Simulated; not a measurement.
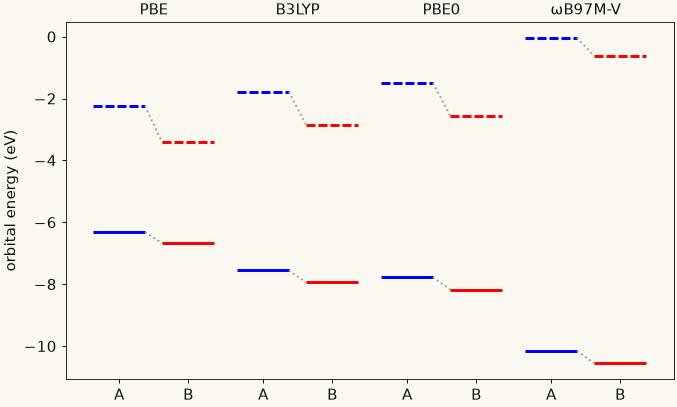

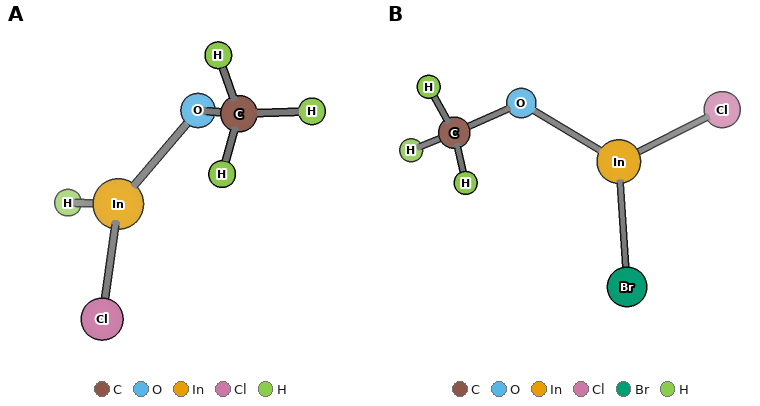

One change: A, CH₄ClInO (SMILES C[O][InH][Cl]), becomes B, CH₃BrClInO (SMILES C[O][In]([Cl])[Br]). H on In is replaced by Br. HOMO (solid) and LUMO (dashed) computed in def2-TZVPP at PBE0-D4/def2-TZVP geometries, both minima by their frequencies, gas phase.

Question: What does the change do to HOMO and LUMO?

Answer: PBE: the HOMO falls by 0.36 eV, the LUMO falls by 1.17 eV, and the separation goes from 4.08 to 3.26 eV. B3LYP: the HOMO falls by 0.39 eV, the LUMO falls by 1.08 eV, and the separation goes from 5.77 to 5.08 eV. PBE0: the HOMO falls by 0.40 eV, the LUMO falls by 1.06 eV, and the separation goes from 6.27 to 5.61 eV. ωB97M-V: the HOMO falls by 0.39 eV, the LUMO falls by 0.59 eV, and the separation goes from 10.12 to 9.93 eV.

Question: Do the functionals agree on the effect?

Answer: They agree on the direction for both levels; the HOMO shift lies between −0.40 and −0.36 eV and the LUMO shift between −1.17 and −0.59 eV, while the separations themselves differ by up to 6.7 eV between functionals.

Note: core potentials past krypton; spin-orbit coupling is left out, and with In it can shift these values; one conformer of each flexible molecule.
